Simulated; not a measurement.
# CH5AsS: vertical energies of changing the electron count from a Python script

What does it cost to change the electron count of CH5AsS? A script is to give vertical energies of changing the electron count; the system is CH5AsS. SMILES: CS[AsH2].

Program: the Python package of the program. Level of theory: B3LYP/cc-pVDZ. These are calculated values, not measurements.

### Step 1. Starting point

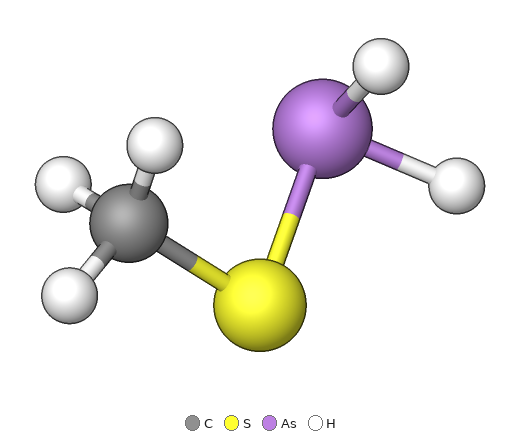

The starting structure, viewed from a chosen angle; carbon grey, sulfur yellow, arsenic purple, hydrogen white.

No structure file is read: the coordinates are typed or built in the script.

### Step 2. The code

Input file run_ip.py:

```python
import dft as az


def single_point(molecule, charge=0, unpaired=0):
    calc = (
        molecule.calculation()
        .basis(gaussian="cc-pVDZ")
        .functional("B3LYP")
    )
    if charge:
        calc = calc.charge(charge)
    if unpaired:
        calc = calc.spin("collinear", total=unpaired)
    report = calc.run(threads=1, pin="off").report
    if report["published_state_doubts"]:
        print("  doubts:", report["published_state_doubts"])
    return report["free_energy_ev"]


def main() -> None:
    molecule = (
        az.Crystal.molecule()
        .atom("C", (-0.6235, 1.0138, -0.3518))
        .atom("S", (-0.7555, -0.1906, 0.9554))
        .atom("As", (0.6116, -1.6094, -0.1364))
        .atom("H", (-0.9695, 0.6372, -1.3195))
        .atom("H", (0.3755, 1.4011, -0.51))
        .atom("H", (-1.3098, 1.9388, -0.0877))
        .atom("H", (1.9266, -0.7541, 0.2539))
        .atom("H", (0.8367, -2.4939, 1.1402))
    )

    parent = single_point(molecule, 0, 0)
    cation = single_point(molecule, 1, 1)
    print(f"E(N)   = {parent:.5f} eV")
    print(f"E(N-1) = {cation:.5f} eV  (1 unpaired)")
    print(f"vertical ionisation energy {cation - parent:.3f} eV")


if __name__ == "__main__":
    main()
```

### Step 3. What the engine is handed

The package turns the script's settings into the engine's input (first run):

```yaml
crystal:
  periodic: [false, false, false]
  atoms:
    - { symbol: C, position_ang: [-0.6235, 1.0138, -0.3518] }
    - { symbol: S, position_ang: [-0.7555, -0.1906, 0.9554] }
    - { symbol: As, position_ang: [0.6116, -1.6094, -0.1364] }
    - { symbol: H, position_ang: [-0.9695, 0.6372, -1.3195] }
    - { symbol: H, position_ang: [0.3755, 1.4011, -0.51] }
    - { symbol: H, position_ang: [-1.3098, 1.9388, -0.0877] }
    - { symbol: H, position_ang: [1.9266, -0.7541, 0.2539] }
    - { symbol: H, position_ang: [0.8367, -2.4939, 1.1402] }
basis:
  gaussian:
    orbitals: cc-pVDZ
hamiltonian:
  xc: b3lyp
```

### Step 4. The run

Command:

```bash
python run_ip.py
```

Standard output:

```text
E(N)   = -72796.02628 eV
E(N-1) = -72787.46066 eV  (1 unpaired)
vertical ionisation energy 8.566 eV
```

Wall time 9 s (1 thread of Arm Neoverse V2, shared host); peak memory 0.3 GiB.

### Step 5. Inputs of later runs

The engine's inputs for the other runs:

Run 2, against run 1:

```diff
@@ -16,0 +17,4 @@
+magnetization:
+  spin_polarized: true
+  initial_magnetization: 1.0
+total_charge: 1.0
```

### Step 6. Run by run

One row for each of the 2 runs:

```
run             system  unpaired or total moment  energy (eV)  <S²>  SCF cycles  CPU time (s)
  1             CH5AsS                   not set  -72796.0263  0.00          16             3
  2  CH5AsS, charge +1                         1  -72787.4607  0.75          22           5.6
```

Totals carry meaning only in balanced differences at one level of theory.

### Step 7. Summary of results

```
                  quantity     value
vertical ionisation energy  8.566 eV
             runs compared         2
```

What this shows: The ionisation energy is a difference of two total energies at the neutral geometry. At this unrelaxed geometry removing an electron costs 8.57 eV. What to keep in mind:
- The geometry is a force-field or estimated start, not a minimum of this method, and the basis set is short of its limit. All parts are taken at fixed geometry, without zero-point energy. At an unrelaxed start these energies can be a whole eV from those at the minimum, and a small affinity can change sign.
- b3lyp holds the VWN-RPA fit, as in Gaussian; the form of ORCA and Turbomole is b3lyp5.
